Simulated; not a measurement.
# Quasiparticle gap of WSeTe/WSeTe (multilayer of trigonal-prismatic sheets)

Aim: the quasiparticle gap of WSeTe/WSeTe (multilayer of trigonal-prismatic sheets), starting from PBEsol.

Calculated with an electronic-structure code; PBEsol, then G0W0 on it, plane waves, PAW.

### 1. The structure

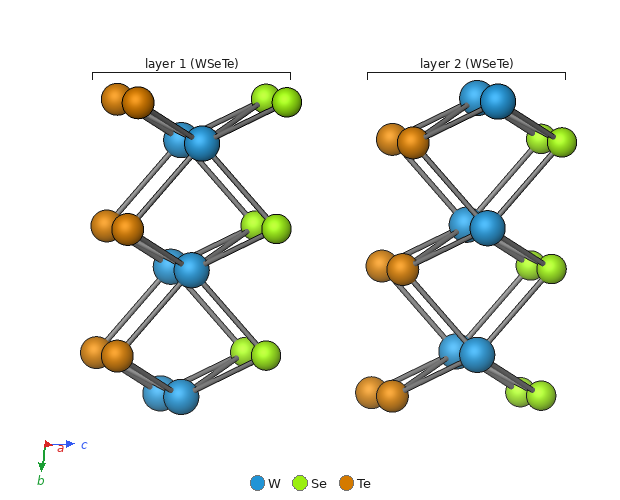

The cell as given, from the side, with the c axis across the page (tungsten blue, selenium green, tellurium orange). 2×3×1 cells are drawn.

The cell holds 6 atoms: 2 W, 2 Se and 2 Te. Its edges and angles: a = 3.435 Å, b = 3.435 Å, c = 47.500 Å, α = 90.0°, β = 90.0°, γ = 120.0°. Regions: layer 1 (WSeTe), 3 atoms (1 W, 1 Se and 1 Te); layer 2 (WSeTe), 3 atoms (1 W, 1 Se and 1 Te). Vacuum lies along c.

The start is a generated structure, not a measured one. At the settings of the band run the largest force is still 0.12 eV/Å. Spin-orbit coupling is left out unless a step names it. The Coulomb interaction is cut off across the vacuum.

The logs state that the PAW files were generated under PBE.

### 2. Relaxing the structure

The structure is relaxed first.

This step: DFT, PBEsol-D3(BJ), plane waves, PAW; PAW set soft_1.

The input, input.yaml:

```yaml
crystal:
  lattice:
    - [3.435, 0.0, 0.0]
    - [-1.7175, 2.974797262, 0.0]
    - [0.0, 0.0, 47.5]
  atoms:
    - { symbol: W, position: [0.3333333333, 0.6666666667, 0.4296842105] }
    - { symbol: Se, position: [0.6666666667, 0.3333333333, 0.4663157894] }
    - { symbol: Te, position: [0.6666666667, 0.3333333333, 0.3930526316] }
    - { symbol: W, position: [0.6666666667, 0.3333333333, 0.5703157895] }
    - { symbol: Se, position: [0.3333333333, 0.6666666667, 0.6069473684] }
    - { symbol: Te, position: [0.3333333333, 0.6666666667, 0.5336842106] }
  periodic: [true, true, false]
kpoints:
  mp_grid: { grid: [9, 9, 1] }
hamiltonian:
  xc: pbesol
  dispersion: d3bj
  pseudopotentials: { kind: paw, paw: { folder: soft_1 }, xc_functional: pbe }
scf:
  occupations: { method: fermi_dirac, width: 0.02 }
relax:
  f_tol: 0.01
  max_steps: 100
  cell: {}
```

On the command line:

```bash
dft run input.yaml --threads 4 --pin off --max-ram 17510MiB --backend cpu --events-out ev --progress --plain --runs-dir out
```

Numbers of over 12 decimals in the logs are rounded to 6 here.

The log of the run:

```text
Engine: dft, aarch64-unknown-linux-gnu
Pseudopotentials: kind: paw
Pseudopotential: W, paw, valence charge 14, recommended cutoff 420 eV (normal), soft_1/W.paw
Pseudopotential: Se, paw, valence charge 16, recommended cutoff 420 eV (normal), soft_1/Se.paw
Pseudopotential: Te, paw, valence charge 16, recommended cutoff 420 eV (normal), soft_1/Te.paw
Functional definition: PBEsol
  exchange = pbesol_x
  correlation = pbesol_c
Crystal: 6 atoms, lattice volume = 485.375 Å³
Basis set: ecut = 420 eV, 9447 PW (Γ), exchange–correlation on 48×48×640 points (8 copies of the dense FFT grid, shifted against one another)
Bands: 56, of which v1, the nominal top of the filled ones, is band 46 counted from 1 (45 counted from 0)
Symmetry: 6 space group operations
Space group: P3m1 (ITA 156), of the structure as read, at distance tolerance 7.9e-5 Å
k-points: 12 of 81 (time reversal used)
Non-local potential: W, projectors of the file, l = 0: 3, l = 1: 2, l = 2: 2, l = 3: 1
Non-local potential: Se, projectors of the file, l = 0: 2, l = 1: 2, l = 2: 3, l = 3: 1
Non-local potential: Te, projectors of the file, l = 0: 2, l = 1: 2, l = 2: 2, l = 3: 1
PAW form: soft (Blöchl's): semilocal exchange-correlation on the pseudo side does not see the compensation charge
PAW frozen core: W, regenerated for the run's functional, and the local potential with it (the file was generated under x = pbe(κ = 0.804, μ = 0.219515), c = pbe(β = 0.066725))
PAW frozen core: Se, regenerated for the run's functional, and the local potential with it (the file was generated under x = pbe(κ = 0.804, μ = 0.219515), c = pbe(β = 0.066725))
PAW frozen core: Te, regenerated for the run's functional, and the local potential with it (the file was generated under x = pbe(κ = 0.804, μ = 0.219515), c = pbe(β = 0.066725))
PAW one-centre angular grid: W, 590 points (default); XC on 64 Gauss nodes
PAW one-centre angular grid: Se, 590 points (default); XC on 64 Gauss nodes
PAW one-centre angular grid: Te, 590 points (default); XC on 64 Gauss nodes
Initial density: superposition of atomic densities (neutral atoms: chi_scale 0, normalization atom)
Initial wavefunctions: pseudopotential atomic-orbital guess
Functional: x = pbesol(κ = 0.804, μ = 0.123457), c = pbesol(β = 0.046)
SCF iter   1: F=—  HF=-45171.245188 eV  |F-HF|=—  |Δ(HF+E_count)|=         —  Δρ=1.64e-2  dr2=3.16e0  ethr=3.10e-3  ⟨swp⟩=17.2  Hψ=4297  notcnv=0
preconditioner: auto → Resta (q_TF=auto, 2.068 Å⁻¹)  ε∞=2.5  [insulator: Δε(μ)=0.937 eV  Ē_g=8.278 eV  σ=0.020 eV  W_gap=1.00  n_scr=30 (ndim 8)  ℏωp=10.1 eV  f_vac=0.704  D(μ)=0.00/eV (n_scr^D=0)  ε∞_Penn≈2.5  vacuum switching on, ρ_ref=5.0e-3 e/Å³]
SCF iter   2: F=—  HF=-45170.758228 eV  |F-HF|=—  |Δ(HF+E_count)|=   4.87e-1  Δρ=1.06e-2  dr2=1.72e0  ethr=3.10e-3  ⟨swp⟩=4.1  Hψ=1271  notcnv=0  defer=29
SCF iter   3: F=—  HF=-45170.667686 eV  |F-HF|=—  |Δ(HF+E_count)|=   9.05e-2  Δρ=6.05e-3  dr2=1.38e0  ethr=1.87e-3  ⟨swp⟩=4.4  Hψ=1327  notcnv=0  defer=39
SCF iter   4: F=—  HF=-45170.560432 eV  |F-HF|=—  |Δ(HF+E_count)|=   1.07e-1  Δρ=3.03e-3  dr2=2.39e-1  ethr=1.51e-3  ⟨swp⟩=3.9  Hψ=1255  notcnv=0  defer=38
SCF iter   5: F=—  HF=-45170.539513 eV  |F-HF|=—  |Δ(HF+E_count)|=   2.09e-2  Δρ=1.40e-3  dr2=7.68e-3  ethr=2.59e-4  ⟨swp⟩=3.3  Hψ=1050  notcnv=0  defer=38
SCF iter   6: F=—  HF=-45170.539091 eV  |F-HF|=—  |Δ(HF+E_count)|=   4.22e-4  Δρ=3.00e-4  dr2=5.09e-4  ethr=8.34e-6  ⟨swp⟩=3.6  Hψ=1502  notcnv=0  defer=40
SCF iter   7: F=—  HF=-45170.539298 eV  |F-HF|=—  |Δ(HF+E_count)|=   2.07e-4  Δρ=1.78e-4  dr2=7.67e-4  ethr=5.53e-7  ⟨swp⟩=3.5  Hψ=1400  notcnv=0  defer=40
SCF iter   8: F=—  HF=-45170.539288 eV  |F-HF|=—  |Δ(HF+E_count)|=   9.97e-6  Δρ=8.28e-5  dr2=2.26e-4  ethr=5.53e-7  ⟨swp⟩=2.9  Hψ=952  notcnv=0  defer=40
SCF iter   9: F=—  HF=-45170.539293 eV  |F-HF|=—  |Δ(HF+E_count)|=   4.64e-6  Δρ=5.47e-5  dr2=5.90e-5  ethr=2.45e-7  ⟨swp⟩=2.8  Hψ=927  notcnv=0  defer=40
SCF iter  10: F=—  HF=-45170.539210 eV  |F-HF|=—  |Δ(HF+E_count)|=   8.32e-5  Δρ=1.73e-5  dr2=3.19e-6  ethr=6.42e-8  ⟨swp⟩=3.0  Hψ=941  notcnv=0  defer=40
SCF iter  11: F=—  HF=-45170.539211 eV  |F-HF|=—  |Δ(HF+E_count)|=   1.47e-6  Δρ=7.43e-6  dr2=5.63e-7  ethr=3.47e-9  ⟨swp⟩=3.8  Hψ=1122  notcnv=0  defer=40
SCF iter  12: F=—  HF=-45170.539212 eV  |F-HF|=—  |Δ(HF+E_count)|=   5.13e-7  Δρ=2.79e-6  dr2=1.98e-7  ethr=6.12e-10  ⟨swp⟩=3.4  Hψ=1095  notcnv=0  defer=40
SCF iter  13: F=—  HF=-45170.539212 eV  |F-HF|=—  |Δ(HF+E_count)|=   4.46e-8  Δρ=1.90e-6  dr2=2.03e-7  ethr=1.09e-10  ⟨swp⟩=7.2  Hψ=2680  notcnv=0
SCF iter  14: F=-45170.539212 eV  HF=-45170.539212 eV  |F-HF|=1.69e-8  |Δ(HF+E_count)|=   3.77e-9  Δρ=1.20e-6  dr2=3.57e-8  ethr=1.09e-10  ⟨swp⟩=3.9  Hψ=2227  notcnv=0
SCF 1 converged in 14 iterations: F = -45170.539212 eV  dr2 = 3.57e-8
  greatest PAW one-centre occupation: 1.000 electrons in one spin orbital (limit 2), on the Se atom at site 1 (counted from 0), in its partial waves of l = 2
relax step   1: F+E_penalty+E_count = -45170.53921157 eV  Δ(F+E_penalty+E_count) = +0.000e0 eV  max|allowed force component| = 3.095e0 eV/Å  Δτ_max = 0.0000 Å  P = -6.985 N/m  Ω = 485.375 Å³  fix = [c, alpha, beta]  reactions: c +0.000 N/m  (14 SCF iters, dr2 threshold 1.00e-7 eV, accepted)
[... from here on, the SCF cycles and remarks between the steps are left out ...]
relax step   2: F+E_penalty+E_count = -45170.49219928 eV  Δ(F+E_penalty+E_count) = +4.701e-2 eV  max|allowed force component| = 3.777e0 eV/Å  Δτ_max = 0.1947 Å  P = -2.204 N/m  Ω = 472.522 Å³  energy of the carried Pulay correction = +9.130e-4 eV  fix = [c, alpha, beta]  (13 SCF iters, dr2 threshold 6.00e-7 eV, rejected (line search))
relax step   3: F+E_penalty+E_count = -45171.02540790 eV  Δ(F+E_penalty+E_count) = -4.862e-1 eV  max|allowed force component| = 5.096e-1 eV/Å  Δτ_max = 0.0956 Å  P = -5.408 N/m  Ω = 471.699 Å³  energy of the carried Pulay correction = +9.723e-4 eV  fix = [c, alpha, beta]  reactions: c -0.000 N/m  (17 SCF iters, accepted)
relax step   4: F+E_penalty+E_count = -45171.06850629 eV  Δ(F+E_penalty+E_count) = -4.310e-2 eV  max|allowed force component| = 1.738e-1 eV/Å  Δτ_max = 0.0533 Å  P = -3.034 N/m  Ω = 467.888 Å³  energy of the carried Pulay correction = +1.248e-3 eV  fix = [c, alpha, beta]  reactions: c -0.000 N/m  (8 SCF iters, dr2 threshold 6.00e-7 eV, accepted)
relax step   5: F+E_penalty+E_count = -45171.06975983 eV  Δ(F+E_penalty+E_count) = -1.254e-3 eV  max|allowed force component| = 4.254e-1 eV/Å  Δτ_max = 0.1454 Å  P = +1.221 N/m  Ω = 452.451 Å³  energy of the carried Pulay correction = +2.389e-3 eV  fix = [c, alpha, beta]  reactions: c +0.000 N/m  (10 SCF iters, dr2 threshold 6.00e-7 eV, accepted)
relax step   6: F+E_penalty+E_count = -45171.09579812 eV  Δ(F+E_penalty+E_count) = -2.604e-2 eV  max|allowed force component| = 1.073e-2 eV/Å  Δτ_max = 0.0738 Å  P = +0.188 N/m  Ω = 457.849 Å³  energy of the carried Pulay correction = +1.986e-3 eV  fix = [c, alpha, beta]  reactions: c +0.000 N/m  (10 SCF iters, dr2 threshold 6.00e-7 eV, accepted)
relax step   7: F+E_penalty+E_count = -45171.09592349 eV  Δ(F+E_penalty+E_count) = -1.254e-4 eV  max|allowed force component| = 1.078e-3 eV/Å  Δτ_max = 0.0061 Å  P = +0.006 N/m  Ω = 458.396 Å³  energy of the carried Pulay correction = +1.945e-3 eV  fix = [c, alpha, beta]  reactions: c +0.000 N/m  (8 SCF iters, dr2 threshold 2.17e-8 eV, accepted)
relax step   8: F+E_penalty+E_count = -45171.09401739 eV  Δ(F+E_penalty+E_count) = +1.906e-3 eV  max|allowed force component| = 1.408e-3 eV/Å  Δτ_max = 0.0000 Å  P = +0.002 N/m  Ω = 458.396 Å³  fix = [c, alpha, beta]  reactions: c +0.000 N/m  stress off target by 1.90e-3 N/m on what of the cell is left free  SCF on the basis re-selected at this cell (its energy is not comparable with the rows above)  (9 SCF iters)
basis re-selected at this cell: Δ(F+E_penalty+E_count) = +1.906e-3 eV, ΔP = -0.004 N/m vs the last step (what re-selecting the basis moved, of the pressure what is left beyond the Pulay correction that the steps carried, after the strain that the cell walked since its last selection, with what the two solves' SCF thresholds leave and, on support functions, any second-order correction that the steps lacked; it is no m [...]
SCF converged after 9 iterations
Free energy (F): -45171.094017 eV
Harris-Foulkes:  -45171.094017 eV  (|F-HF|=3.49e-10)
Internal energy: -45171.094017 eV  (E = F + TS)
E sigma→0 (E₀):  -45171.094017 eV
Fermi energy:    -4.222402 eV
--- Per-component energies (eV) ---
  E_band       = -3067.071990
  E_kinetic    = 1419.220921
  E_local      = -624954.735012  (includes V_loc(G=0)·N_el)
  E_nonlocal   = -611.531859
  E_hartree    = 311717.128539
  E_xc         = -947.248991
  E_vxc        = -851.171616  (∫ρ·V_xc dr)
  E_paw        = -30264.454674  (= ΣΔE_a)
  E_vpaw       = -1503.110665  (= ΣTr[D̂ρ^β])
  E_aug_tail   = -0.000271  (compensation charges beyond the density's cutoff)
  E_ewald      = 298469.861639
  E_disp       = -2.544551  (pairwise vdW)
  E_core_change = 3.210242  (= ΣΔE_core)
  E_smearing   = -0.000000  (= −TS)
  E_closure    = -0.000000  (closes the sum)
  Σ components = -45171.094017   (vs F -45171.094017, Δ=0.00e0)
--- Forces (eV/Å), atoms counted from 1 ---
  atom   1  W      0.00000000     0.00000000    -0.00038522
  atom   2  Se     0.00000000    -0.00000000    -0.00037234
  atom   3  Te     0.00000000    -0.00000000    -0.00129528
  atom   4  W      0.00000000    -0.00000000     0.00010815
  atom   5  Se     0.00000000     0.00000000     0.00140835
  atom   6  Te     0.00000000     0.00000000     0.00053786
  max |Σ_I F_I| component: 1.51e-6 eV/Å
--- 2D stress c σ (N/m, compression-positive) ---
        0.001903       0.000000       0.000000
        0.000000       0.001903      -0.000000
        0.000000      -0.000000       0.000000
  P = ½ c Tr σ = 0.0019 N/m
--- Relaxed structure (7 steps of the walk, 6 accepted, 1 SCFs on fresh bases) ---
  F+E_penalty+E_count = -45171.09401739 eV   max|allowed force component| = 1.408e-3 eV/Å   (the final SCF, on the basis selected at the relaxed cell)
  cell:  # Å, volume = 458.3959 Å³
    - [3.338169, 0.0, 0]
    - [-1.669084, 2.890939, 0]
    - [0, 0, 47.5]
  atoms:
    - { symbol: W, position: [0.333333, 0.666667, 0.433829] }
    - { symbol: Se, position: [0.666667, 0.333333, 0.468168] }
    - { symbol: Te, position: [0.666667, 0.333333, 0.394286] }
    - { symbol: W, position: [0.666667, 0.333333, 0.569676] }
    - { symbol: Se, position: [0.333333, 0.666667, 0.603984] }
    - { symbol: Te, position: [0.333333, 0.666667, 0.530057] }
```

It took 81 s on 4 threads of Arm Neoverse V1, shared host; peak memory 1.1 GiB.

Relaxation path:

```csv
step,energy less that of the first step (eV),largest force component (eV/Å),volume (Å³)
1,0.0000,3.0953,485.38
2,0.0470,3.7767,472.52
3,-0.4862,0.5096,471.70
4,-0.5293,0.1738,467.89
5,-0.5305,0.4254,452.45
6,-0.5566,0.0107,457.85
7,-0.5567,0.0011,458.40
8*,-0.5548,0.0014,458.40
```

Relaxation steps marked * repeat the geometry before them on a plane-wave basis chosen anew for their cell, so energy and pressure can jump there. Relaxation step 2 was tried and not accepted.

Forces are held to the 6 operations that the run works with; a distortion that breaks them can't arise in this run.

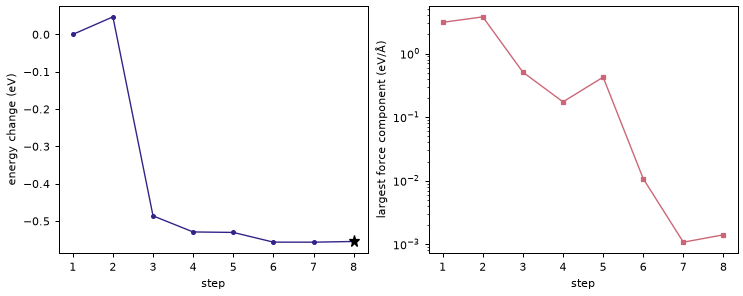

Energy and largest force along the relaxation. Stars mark steps on a basis chosen anew.

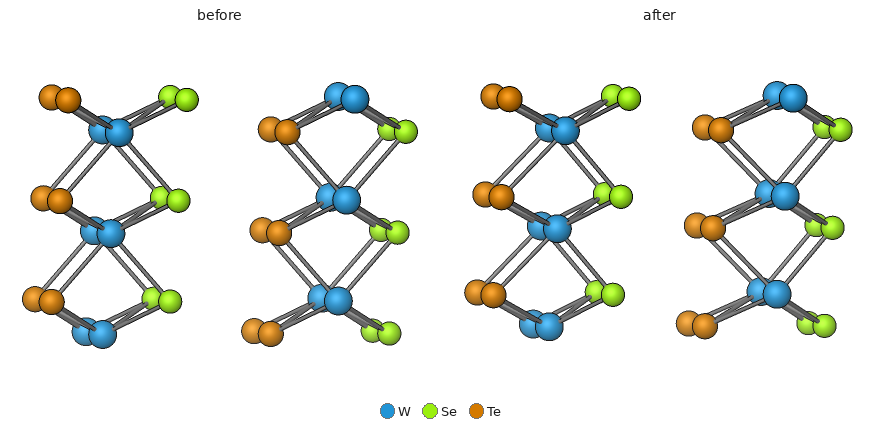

Before and after, at one scale.

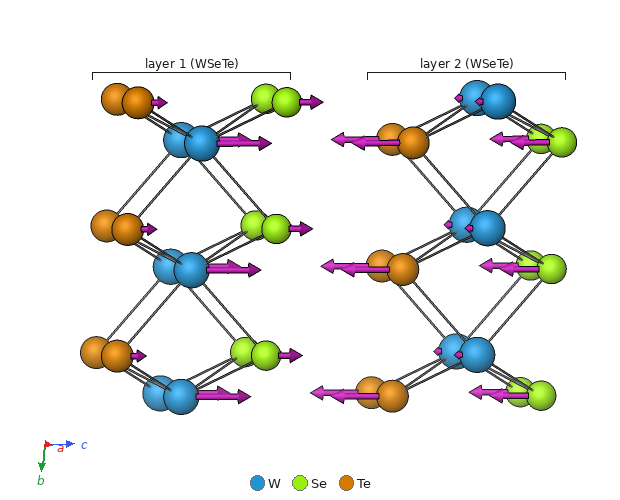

Displacements in the relaxation, exaggerated, measured against the changing cell; the longest in the cell stands for 0.20 Å. 2×3×1 cells are drawn.

```csv
cell as run,before,after,change
a (Å),3.435,3.338,-2.8 %
b (Å),3.435,3.338,-2.8 %
```

The atoms that moved most (Å, along periodic axes as changes of fractional coordinates times the final cell, across vacuum about the mean position):

```csv
atom,dx,dy,dz,length
W1,0.000,0.000,0.197,0.197
Te6,0.000,0.000,-0.172,0.172
Se5,0.000,0.000,-0.141,0.141
Se2,0.000,0.000,0.088,0.088
Te3,0.000,0.000,0.059,0.059
W4,0.000,0.000,-0.030,0.030
```

Final coordinates:

```xyz
6
Lattice="3.3382 0.0000 0.0000 -1.6691 2.8909 0.0000 0.0000 0.0000 47.5000" Properties=species:S:1:pos:R:3
W     0.0000    1.9273   20.6069
Se    1.6691    0.9636   22.2380
Te    1.6691    0.9636   18.7286
W     1.6691    0.9636   27.0596
Se    0.0000    1.9273   28.6892
Te    0.0000    1.9273   25.1777
```

(Part 1 of 3 ends here.)

[Paths, hosts, dates, memory and timing lines, banners, echoed tables and standing remarks are left out of the program output.]

[Logs are printed without paths, hosts, clocks, repeated set-up lines and the standing remarks that a program may print on its own settings, such as how far it seeks lower states.]

[Runs of the session that timed out or met a known fault of the program may be left out.]

[Cells called generated may have been cut or substituted from an entry of the Crystallography Open Database or the Materials Project.]

[Hosts, paths, dates, database ids (printed as entryN), source tags and the programs' standing remarks are cut or masked in the printed files.]
